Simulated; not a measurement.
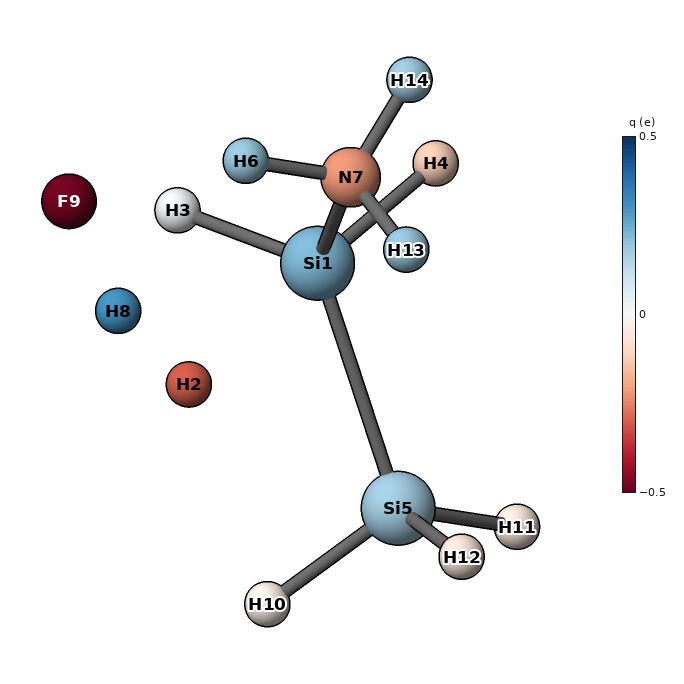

Atoms are coloured by their Mulliken charges. Geometry: start. Level of theory: RKS PBE0-D4/def2-SVP.

List the Mulliken charges.

```
atom  value (e)
 Si1       0.22
  H2      −0.30
  H3       0.01
  H4      −0.12
 Si5       0.17
  H6       0.19
  N7      −0.22
  H8       0.29
  F9      −0.48
 H10      −0.03
 H11      −0.05
 H12      −0.06
 H13       0.19
 H14       0.18
```

Mulliken values depend strongly on the basis set and can even reverse the polarity of a bond.

The PBE0-D4/def2-SVP run behind this (14 atoms in its input) needed 55 s of wall time on 8 threads of Arm Neoverse V1. The host was shared with other jobs. The program was a development build.
